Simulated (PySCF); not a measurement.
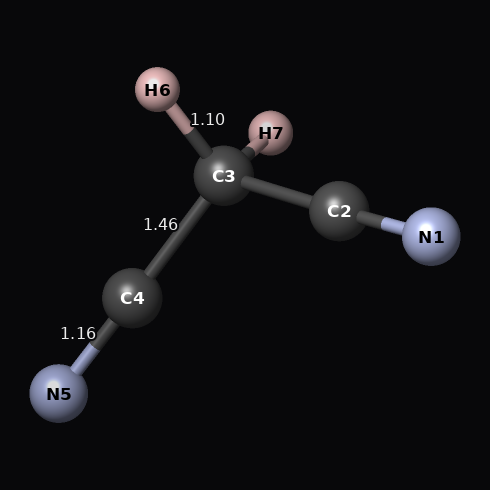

The numbers beside the sticks are distances in Å. Sticks don't show bond order. The geometry was computed by an optimisation with PBE0-D3(BJ)/def2-SVP. No frequency run is at hand to confirm it as a minimum.

Assign a bond order to each marked bond.

Answer. C3–C4 single; C3–H6 single; C4–N5 triple.

Write the SMILES.

Answer. N#CCC#N

Timing: the PBE0-D3(BJ)/def2-SVP geometry optimisation behind this (7 atoms in its input) took 5 s of wall time on one thread (processor not recorded).
